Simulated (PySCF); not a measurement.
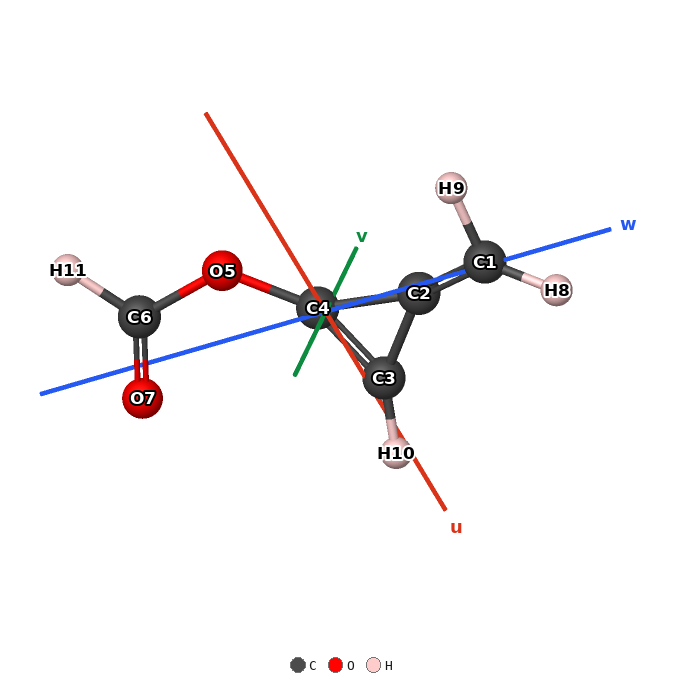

The lines u, v and w are the principal axes of the static dipole polarisability. Geometry: a frame of a GFN2-xTB molecular-dynamics simulation, not a minimum. Level of theory: PBE0/def2-SVPD (PySCF 2.14.0).

### Along which axis is the molecule most polarisable, and along which least?

Most along w (nearly parallel to the C2–C4 bond), least along v.

### Give the three principal values.

u 62.5, v 42.7, w 100.8 bohr³; mean 68.7, anisotropy 51.2 bohr³.

Cost: the TDDFT PBE0/def2-SVPD run behind this (11 atoms in its input) took 16 s of wall time on one thread of Intel Xeon Platinum 8375C, with a peak memory of 0.76 GiB. The host was shared with other jobs.
